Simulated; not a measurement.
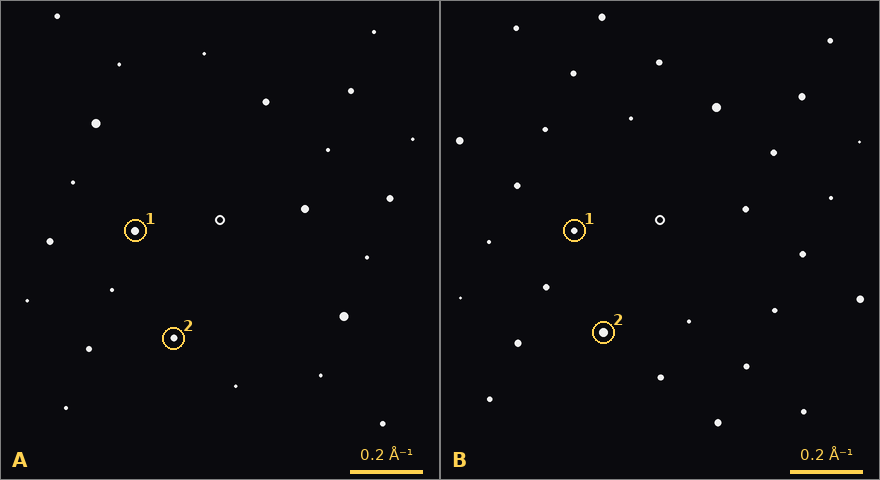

Kinematic electron diffraction patterns (300 kV, B = 0.5 Å², same scale) along [011] of the run's own cell, for the start and the end of one relaxation of CuCl4O2 with the program, DFT, PAW plane waves, r2scan. k mesh 4×4×4. The start is a generated model structure, and the relaxation ends in the nearest stationary point of its symmetry, not necessarily the ground state. Spot 1 is -1 1 -1 and spot 2 is -2 0 0 in both.

Start structure:

```yaml
crystal:
  lattice:
    - [0.00000, 6.20915, 0.00000]
    - [6.70092, -3.10458, 0.00000]
    - [0.00000, 0.00000, -6.20052]
  atoms:
    - { symbol: Cl, position: [0.14960, 0.29920, 0.00000] }
    - { symbol: Cl, position: [0.35040, 0.70080, 0.50000] }
    - { symbol: Cl, position: [0.85040, 0.70080, 0.00000] }
    - { symbol: Cl, position: [0.64960, 0.29920, 0.50000] }
    - { symbol: Cl, position: [0.23400, 0.00000, 0.76800] }
    - { symbol: Cl, position: [0.26600, 0.00000, 0.26800] }
    - { symbol: Cl, position: [0.76600, 0.00000, 0.23200] }
    - { symbol: Cl, position: [0.73400, 0.00000, 0.73200] }
    - { symbol: Cu, position: [0.00000, 0.00000, 0.00000] }
    - { symbol: Cu, position: [0.50000, 0.00000, 0.50000] }
    - { symbol: O, position: [0.35840, 0.71680, 0.00000] }
    - { symbol: O, position: [0.14160, 0.28320, 0.50000] }
    - { symbol: O, position: [0.64160, 0.28320, 0.00000] }
    - { symbol: O, position: [0.85840, 0.71680, 0.50000] }
```

Which pattern belongs to the start structure, and which to the relaxed one?

A is the start: its cell gives d(1) = 4.170 Å, d(2) = 2.817 Å and an angle of 61.4°. B is the relaxed structure, with d(1) = 4.139 Å (-0.7 %), d(2) = 2.840 Å (+0.8 %) and 56.0°.

Name reflections whose intensity changes strongly on relaxation.

1 1 -1 comes into sight; 2 -1 1 goes from 2 to 29 % of the strongest spot; 2 1 -1 goes from 1.2 to 21 % of the strongest spot; 2 -2 2 goes from 37 to 2.9 % of the strongest spot.

Summarise the relaxation behind the change.

The volume changed by +17.9 % to 21.73 Å³ an atom; with the mean shift removed, the atoms moved by up to 1.09 Å relative to the cell; the space group stayed Cmce (No. 64); the free energy fell by 1200 meV an atom. Relaxed cell: a = 6.043 Å, b = 8.862 Å, c = 6.043 Å, α = 90.00°, β = 90.00°, γ = 109.93°.

Run time: the run behind this (14 atoms in its input) needed 41 min of wall time on 2 threads (processor not recorded). Launch command: `dft run input.yaml --threads 2 --pin off --max-ram 2560MiB --backend cpu --events-out ev --progress --plain --runs-dir out`. The program was a development build.
